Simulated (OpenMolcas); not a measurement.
# MgF2 (SMILES [F][Mg][F]), step by step

We compute a single-point energy (UHF/cc-pVTZ), then the energy (CASSCF(2,2)/cc-pVTZ), then a single-point energy (CASPT2(2,2)/cc-pVTZ), then the energy, then a single-point energy (SC-NEVPT2(2,2)/cc-pVTZ), then a single-point energy, then a single-point energy (MC-PDFT[tPBE](2,2)/cc-pVTZ) of MgF2. 

The calculation is run with OpenMolcas 26.06.

### Step 1. Starting point

The species is MgF2 (3 atoms), meant as a singlet with charge 0. SMILES: `[F][Mg][F]`. The F1–Mg2 distance was set to 3.143 Å, away from the relaxed value. At this shape a bond of the SMILES string is far longer than usual.

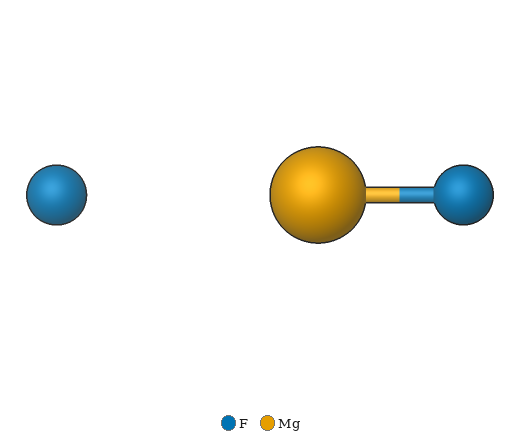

Viewed from a chosen angle; fluorine blue, magnesium amber.

### Step 2. A single-point energy at UHF/cc-pVTZ (run 1)

The input, step1.input:

```
* F2Mg Hartree-Fock

&GATEWAY
  BasLib = $CurrDir
  Coord
  3
  angstrom
  F       -2.543725       1.339901      -1.257903
  Mg      -0.003600      -0.021600      -0.004400
  F        1.407500      -0.778000       0.691900
  Basis = cc-pVTZ
  Group = NoSym

&SEWARD

&SCF
  UHF
  Scramble = 0.25
  PrOrbitals = 1 2
```

The basis set cc-pVTZ is read from a file made from the Basis Set Exchange's data (not shown).

Run with:

```sh
$ export MOLCAS_MEM=1860
$ pymolcas step1.input > step1.log
```

Log:

```text
--- Start Module: gateway ---
[...]
--- Stop Module: gateway /rc=_RC_ALL_IS_WELL_ ---
--- Start Module: seward ---
[...]
      Basis functions           94
--- Stop Module: seward /rc=_RC_ALL_IS_WELL_ ---
[...]
--- Start Module: scf ---
[...]
       Convergence after  23 Iterations
[...]
::    Total SCF energy                               -398.5332805871
[...]
      Total spin, S                                     0.0000000001
[...]
      Total electronic charge=   30.000000
      Total            charge=   -0.000000
[...]
      Dipole Moment (debye):
      Origin of the operator (angstrom)=   -0.3497    0.1639   -0.1752
                   X=  5.1312E+00               Y= -2.7501E+00               Z=  2.5324E+00           Total=  6.3487E+00
      Quadrupole Moment (debye*angstrom):
[...]
--- Stop Module: scf /rc=_RC_ALL_IS_WELL_ ---
[...]
```

It took 11 s on 1 thread of Intel Xeon Platinum 8488C (Sapphire Rapids), shared host; peak memory 0.52 GiB.

### Step 3. The energy at CASSCF(2,2)/cc-pVTZ (run 2)

The input, step2.inp:

```
&GATEWAY
 BASLIB = $CurrDir
 COORD
 3
 angstrom
 F       -2.543725       1.339901      -1.257903
 Mg      -0.003600      -0.021600      -0.004400
 F        1.407500      -0.778000       0.691900
 BASIS = cc-pVTZ
 GROUP = NoSym

&SEWARD

&RASSCF
 FILEORB = $CurrDir/step1.UnaOrb
 SPIN = 1
 NACTEL = 2 0 0
 INACTIVE = 14
 RAS2 = 2
 ORBLISTING = Few
```

The basis set cc-pVTZ is read from a file made from the Basis Set Exchange's data (not shown).

Run with:

```sh
$ export MOLCAS_MEM=1860
$ pymolcas step2.inp > step2.log
```

Log:

```text
--- Start Module: gateway ---
[...]
--- Stop Module: gateway /rc=_RC_ALL_IS_WELL_ ---
--- Start Module: seward ---
[...]
      Basis functions           94
--- Stop Module: seward /rc=_RC_ALL_IS_WELL_ ---
[...]
--- Start Module: rasscf ---
[...]
      Number of active orbitals                  2
[...]
      Spin quantum number                      0.0
[...]
      Active orbitals                            2
[...]
      Number of CSFs                             3
[...]
      Number of root(s) required                 1
[...]
      Convergence after 41 iterations
[...]
      printout of CI-coefficients larger than  0.05 for root  1
      energy=    -398.570906
      conf/sym  11     Coeff  Weight
             1  20  -0.94049 0.88452
             3  02   0.33982 0.11548
      Natural orbitals and occupation numbers for root  1
      sym 1:   1.769042   0.230958
      ************************************************************************************************************************
      *                                                    Final results                                                     *
[...]
::    RASSCF root number  1 Total energy:   -398.57090627
[...]
      Total electronic charge=   30.000000
      Total            charge=   -0.000000
[...]
      Dipole Moment (debye):
      Origin of the operator (angstrom)=   -0.3497    0.1639   -0.1752
                   X=  9.5545E-01               Y= -5.1221E-01               Z=  4.7189E-01           Total=  1.1823E+00
      Quadrupole Moment (debye*angstrom):
[...]
--- Stop Module: rasscf /rc=_RC_ALL_IS_WELL_ ---
[...]
```

Wall time 20 s (1 thread of Intel Xeon Platinum 8488C (Sapphire Rapids), shared host); peak memory 0.52 GiB.

### Step 4. A single-point energy at CASPT2(2,2)/cc-pVTZ (run 3)

The input, step3.inp:

```
&GATEWAY
 BasLib = $CurrDir
 Coord
 3
 angstrom
 F       -2.543725       1.339901      -1.257903
 Mg      -0.003600      -0.021600      -0.004400
 F        1.407500      -0.778000       0.691900
 Basis = cc-pVTZ
 Group = NoSym

&SEWARD

&RASSCF
 FileOrb = $CurrDir/step2.RasOrb
 Spin = 1
 Nactel = 2 0 0
 Inactive = 14
 Ras2 = 2
 OrbListing = Few

&CASPT2
 IPEA = 0.25
 Imaginary = 0.1
 Frozen = 3
```

The basis set cc-pVTZ is read from a file made from the Basis Set Exchange's data (not shown).

Run with:

```sh
$ export MOLCAS_MEM=1860
$ pymolcas step3.inp > step3.log
```

Log:

```text
--- Start Module: gateway ---
[...]
--- Stop Module: gateway /rc=_RC_ALL_IS_WELL_ ---
[...]
      Basis functions           94
[...]
--- Start Module: rasscf ---
[...]
      Number of active orbitals                  2
[...]
      Spin quantum number                      0.0
[...]
      Active orbitals                            2
[...]
      Number of CSFs                             3
[...]
      Number of root(s) required                 1
[...]
      Convergence after  4 iterations
[...]
      printout of CI-coefficients larger than  0.05 for root  1
      energy=    -398.570906
      conf/sym  11     Coeff  Weight
             1  20  -0.94048 0.88451
             3  02   0.33984 0.11549
      Natural orbitals and occupation numbers for root  1
      sym 1:   1.769020   0.230980
      ************************************************************************************************************************
      *                                                    Final results                                                     *
[...]
::    RASSCF root number  1 Total energy:   -398.57090627
[...]
      Total electronic charge=   30.000000
      Total            charge=   -0.000000
[...]
      Dipole Moment (debye):
      Origin of the operator (angstrom)=   -0.3497    0.1639   -0.1752
                   X=  9.5520E-01               Y= -5.1197E-01               Z=  4.7165E-01           Total=  1.1819E+00
      Quadrupole Moment (debye*angstrom):
[...]
--- Stop Module: rasscf /rc=_RC_ALL_IS_WELL_ ---
[...]
--- Start Module: caspt2 ---
[...]
 ###    WARNING: User changed nr of frozen orbitals.                         ###
 ###############################################################################
[...]
      E2 (Variational):          -0.5321551324
      Total energy:            -399.1030614041
[...]
      Reference weight:           0.90687
[...]
::    CASPT2 Root  1     Total energy:   -399.10306140
[...]
--- Stop Module: caspt2 /rc=_RC_ALL_IS_WELL_ ---
[...]
```

Run time: 7.8 s. Hardware: 1 thread of Intel Xeon Platinum 8488C (Sapphire Rapids), shared host; peak memory 0.52 GiB.

### Step 5. A single-point energy at CASPT2[IPEA 0](2,2)/cc-pVTZ (run 4)

The input, step4.inp:

```
* F2Mg CASPT2
>>> EXPORT MOLCAS_PRINT=2

&GATEWAY
 BasLib=$CurrDir
 Coord
 3
 angstrom
 F       -2.543725       1.339901      -1.257903
 Mg      -0.003600      -0.021600      -0.004400
 F        1.407500      -0.778000       0.691900
 Basis=cc-pVTZ
 Group=NoSym

&SEWARD

&RASSCF
 FileOrb=$CurrDir/step2.RasOrb
 Spin=1
 Nactel=2 0 0
 Inactive=14
 Ras2=2
 OrbListing=Few

&CASPT2
 IPEA=0
 Imaginary=0.1
 Frozen=3
```

The basis set cc-pVTZ is read from a file made from the Basis Set Exchange's data (not shown).

Run with:

```sh
$ export MOLCAS_MEM=1860
$ pymolcas step4.inp > step4.log
```

Log:

```text
--- Start Module: gateway ---
[...]
--- Stop Module: gateway /rc=_RC_ALL_IS_WELL_ ---
[...]
      Basis functions           94
[...]
--- Start Module: rasscf ---
[...]
      Number of active orbitals                  2
[...]
      Spin quantum number                      0.0
[...]
      Active orbitals                            2
[...]
      Number of CSFs                             3
[...]
      Number of root(s) required                 1
[...]
      Convergence after  4 iterations
[...]
      printout of CI-coefficients larger than  0.05 for root  1
      energy=    -398.570906
      conf/sym  11     Coeff  Weight
             1  20  -0.94048 0.88451
             3  02   0.33984 0.11549
      Natural orbitals and occupation numbers for root  1
      sym 1:   1.769020   0.230980
      ************************************************************************************************************************
      *                                                    Final results                                                     *
[...]
::    RASSCF root number  1 Total energy:   -398.57090627
[...]
      Total electronic charge=   30.000000
      Total            charge=   -0.000000
[...]
      Dipole Moment (debye):
      Origin of the operator (angstrom)=   -0.3497    0.1639   -0.1752
                   X=  9.5520E-01               Y= -5.1197E-01               Z=  4.7165E-01           Total=  1.1819E+00
      Quadrupole Moment (debye*angstrom):
[...]
--- Stop Module: rasscf /rc=_RC_ALL_IS_WELL_ ---
[...]
--- Start Module: caspt2 ---
[...]
 ###    WARNING: User changed nr of frozen orbitals.                         ###
 ###############################################################################
[...]
      E2 (Variational):          -0.5345715864
      Total energy:            -399.1054778580
[...]
      Reference weight:           0.90516
[...]
::    CASPT2 Root  1     Total energy:   -399.10547786
[...]
--- Stop Module: caspt2 /rc=_RC_ALL_IS_WELL_ ---
[...]
```

Wall time 7.8 s (1 thread of Intel Xeon Platinum 8488C (Sapphire Rapids), shared host); peak memory 0.52 GiB.

### Step 6. The energy at SC-NEVPT2(2,2)/cc-pVTZ (run 5)

The input, step5.input:

```
* F2Mg NEVPT2
&GATEWAY
BasLib = $CurrDir
Coord
3
angstrom
F       -2.543725       1.339901      -1.257903
Mg      -0.003600      -0.021600      -0.004400
F        1.407500      -0.778000       0.691900
Basis = cc-pVTZ
Group = NoSym
&SEWARD
&RASSCF
FileOrb = $CurrDir/step2.RasOrb
Spin = 1
Nactel = 2 0 0
Inactive = 14
Ras2 = 2
OrbListing = Few
&CASPT2
SC-NEVPT2
Frozen = 3
```

The basis set cc-pVTZ is read from a file made from the Basis Set Exchange's data (not shown).

Run with:

```sh
$ export MOLCAS_MEM=1860
$ pymolcas step5.input > step5.log
```

Log:

```text
--- Start Module: gateway ---
[...]
--- Stop Module: gateway /rc=_RC_ALL_IS_WELL_ ---
[...]
      Basis functions           94
[...]
--- Start Module: rasscf ---
[...]
      Number of active orbitals                  2
[...]
      Spin quantum number                      0.0
[...]
      Active orbitals                            2
[...]
      Number of CSFs                             3
[...]
      Number of root(s) required                 1
[...]
      Convergence after  4 iterations
[...]
      printout of CI-coefficients larger than  0.05 for root  1
      energy=    -398.570906
      conf/sym  11     Coeff  Weight
             1  20  -0.94048 0.88451
             3  02   0.33984 0.11549
      Natural orbitals and occupation numbers for root  1
      sym 1:   1.769020   0.230980
      ************************************************************************************************************************
      *                                                    Final results                                                     *
[...]
::    RASSCF root number  1 Total energy:   -398.57090627
[...]
      Total electronic charge=   30.000000
      Total            charge=   -0.000000
[...]
      Dipole Moment (debye):
      Origin of the operator (angstrom)=   -0.3497    0.1639   -0.1752
                   X=  9.5520E-01               Y= -5.1197E-01               Z=  4.7165E-01           Total=  1.1819E+00
      Quadrupole Moment (debye*angstrom):
[...]
--- Stop Module: rasscf /rc=_RC_ALL_IS_WELL_ ---
[...]
--- Start Module: caspt2 ---
[...]
 ###    WARNING: User changed nr of frozen orbitals.                         ###
 ###############################################################################
[...]
      E2 (Variational):          -0.5331400832
[...]
      E2 (Variational):          -0.5328377491
      Total energy:            -399.1037440208
[...]
      Reference weight:           0.90598
[...]
::    SC-NEVPT2 Root  1     Total energy:   -399.10374402
[...]
--- Stop Module: caspt2 /rc=_RC_ALL_IS_WELL_ ---
[...]
```

Wall time 7.2 s (1 thread of Intel Xeon Platinum 8488C (Sapphire Rapids), shared host); peak memory 0.52 GiB.

### Step 7. The energy at PC-NEVPT2(2,2)/cc-pVTZ (run 6)

The input, step6.inp:

```
* F2Mg NEVPT2

&gateway
  baslib
  $CurrDir
  coord
  3
  angstrom
  F       -2.543725       1.339901      -1.257903
  Mg      -0.003600      -0.021600      -0.004400
  F        1.407500      -0.778000       0.691900
  basis
  cc-pVTZ
  group
  NoSym

&seward

&rasscf
  fileorb
  $CurrDir/step2.RasOrb
  spin
  1
  nactel
  2 0 0
  inactive
  14
  ras2
  2
  orblisting
  Few

&caspt2
  pc-nevpt2
  frozen
  3
```

The basis set cc-pVTZ is read from a file made from the Basis Set Exchange's data (not shown).

Run with:

```sh
$ export MOLCAS_MEM=1860
$ pymolcas step6.inp > step6.log
```

Log:

```text
--- Start Module: gateway ---
[...]
--- Stop Module: gateway /rc=_RC_ALL_IS_WELL_ ---
[...]
      Basis functions           94
[...]
--- Start Module: rasscf ---
[...]
      Number of active orbitals                  2
[...]
      Spin quantum number                      0.0
[...]
      Active orbitals                            2
[...]
      Number of CSFs                             3
[...]
      Number of root(s) required                 1
[...]
      Convergence after  4 iterations
[...]
      printout of CI-coefficients larger than  0.05 for root  1
      energy=    -398.570906
      conf/sym  11     Coeff  Weight
             1  20  -0.94048 0.88451
             3  02   0.33984 0.11549
      Natural orbitals and occupation numbers for root  1
      sym 1:   1.769020   0.230980
      ************************************************************************************************************************
      *                                                    Final results                                                     *
[...]
::    RASSCF root number  1 Total energy:   -398.57090627
[...]
      Total electronic charge=   30.000000
      Total            charge=   -0.000000
[...]
      Dipole Moment (debye):
      Origin of the operator (angstrom)=   -0.3497    0.1639   -0.1752
                   X=  9.5520E-01               Y= -5.1197E-01               Z=  4.7165E-01           Total=  1.1819E+00
      Quadrupole Moment (debye*angstrom):
[...]
--- Stop Module: rasscf /rc=_RC_ALL_IS_WELL_ ---
[...]
--- Start Module: caspt2 ---
[...]
 ###    WARNING: User changed nr of frozen orbitals.                         ###
 ###############################################################################
[...]
      E2 (Variational):          -0.5331400832
[...]
      E2 (Variational):          -0.5328377491
      Total energy:            -399.1037440208
[...]
      Reference weight:           0.90598
[...]
::    PC-NEVPT2 Root  1     Total energy:   -399.10404635
[...]
--- Stop Module: caspt2 /rc=_RC_ALL_IS_WELL_ ---
[...]
```

Wall time 7.2 s (1 thread of Intel Xeon Platinum 8488C (Sapphire Rapids), shared host); peak memory 0.52 GiB.

### Step 8. The energy at MC-PDFT[tPBE](2,2)/cc-pVTZ (run 7)

The input, step7.input:

```
* F2Mg MC-PDFT
>>> EXPORT MOLCAS_PRINT=2
&GATEWAY
BasLib=$CurrDir
Coord
3
angstrom
F       -2.543725       1.339901      -1.257903
Mg      -0.003600      -0.021600      -0.004400
F        1.407500      -0.778000       0.691900
Basis=cc-pVTZ
Group=NoSym
&SEWARD
&RASSCF
FileOrb=$CurrDir/step2.RasOrb
Spin=1
Nactel=2 0 0
Inactive=14
Ras2=2
OrbListing=Few
&MCPDFT
KSDFT=T:PBE
```

The basis set cc-pVTZ is read from a file made from the Basis Set Exchange's data (not shown).

Run with:

```sh
$ export MOLCAS_MEM=1860
$ pymolcas step7.input > step7.log
```

Log:

```text
--- Start Module: gateway ---
[...]
--- Stop Module: gateway /rc=_RC_ALL_IS_WELL_ ---
[...]
      Basis functions           94
[...]
--- Start Module: rasscf ---
[...]
      Number of active orbitals                  2
[...]
      Spin quantum number                      0.0
[...]
      Active orbitals                            2
[...]
      Number of CSFs                             3
[...]
      Number of root(s) required                 1
[...]
      Convergence after  4 iterations
[...]
      printout of CI-coefficients larger than  0.05 for root  1
      energy=    -398.570906
      conf/sym  11     Coeff  Weight
             1  20  -0.94048 0.88451
             3  02   0.33984 0.11549
      Natural orbitals and occupation numbers for root  1
      sym 1:   1.769020   0.230980
      ************************************************************************************************************************
      *                                                    Final results                                                     *
[...]
::    RASSCF root number  1 Total energy:   -398.57090627
[...]
      Total electronic charge=   30.000000
      Total            charge=   -0.000000
[...]
      Dipole Moment (debye):
      Origin of the operator (angstrom)=   -0.3497    0.1639   -0.1752
                   X=  9.5520E-01               Y= -5.1197E-01               Z=  4.7165E-01           Total=  1.1819E+00
      Quadrupole Moment (debye*angstrom):
[...]
--- Stop Module: rasscf /rc=_RC_ALL_IS_WELL_ ---
[...]
--- Start Module: mcpdft ---
[...]
 ###    WARNING: Deprecation warning: KSDF should be replaced                ###
 ###    with FUNC keyword                                                    ###
 ###############################################################################
[...]
::    MCPDFT root number  1 Total energy:   -399.48377469
--- Stop Module: mcpdft /rc=_RC_ALL_IS_WELL_ ---
[...]
```

Wall time 6.9 s (1 thread of Intel Xeon Platinum 8488C (Sapphire Rapids), shared host); peak memory 0.52 GiB.

### Step 9. What came out

| quantity | value |
| --- | --- |
| run 1, UHF/cc-pVTZ: total energy | -398.53328 Eh |
| run 1, UHF/cc-pVTZ: dipole moment | 6.35 D |
| run 1, UHF/cc-pVTZ: HOMO energy | -10.64 eV |
| run 1, UHF/cc-pVTZ: LUMO energy | -1.75 eV |
| run 1, UHF/cc-pVTZ: HOMO–LUMO gap | 8.88 eV |
| run 2, CASSCF(2,2)/cc-pVTZ: total energy | -398.57091 Eh |
| run 2, CASSCF(2,2)/cc-pVTZ: dipole moment (CASSCF density) | 1.18 D |
| run 3, CASPT2(2,2)/cc-pVTZ: total energy | -399.10306 Eh |
| run 3, CASPT2(2,2)/cc-pVTZ: dipole moment (CASSCF density) | 1.18 D |
| run 4, CASPT2[IPEA 0](2,2)/cc-pVTZ: total energy | -399.10548 Eh |
| run 4, CASPT2[IPEA 0](2,2)/cc-pVTZ: dipole moment (CASSCF density) | 1.18 D |
| run 5, SC-NEVPT2(2,2)/cc-pVTZ: total energy | -399.10374 Eh |
| run 5, SC-NEVPT2(2,2)/cc-pVTZ: dipole moment (CASSCF density) | 1.18 D |
| run 6, PC-NEVPT2(2,2)/cc-pVTZ: total energy | -399.10405 Eh |
| run 6, PC-NEVPT2(2,2)/cc-pVTZ: dipole moment (CASSCF density) | 1.18 D |
| run 7, MC-PDFT[tPBE](2,2)/cc-pVTZ: total energy | -399.48377 Eh |
| run 7, MC-PDFT[tPBE](2,2)/cc-pVTZ: dipole moment (CASSCF density) | 1.18 D |

What this shows: Mulliken charges (run 1, UHF/cc-pVTZ) run from -0.76 on F1 to +1.30 on Mg2; they depend strongly on the basis. Mulliken charges (run 5, SC-NEVPT2(2,2)/cc-pVTZ) of the CASSCF density run from -0.57 on F3 to +0.87 on Mg2; they depend strongly on the basis. Mulliken charges (run 6, PC-NEVPT2(2,2)/cc-pVTZ) of the CASSCF density run from -0.57 on F3 to +0.87 on Mg2; they depend strongly on the basis.
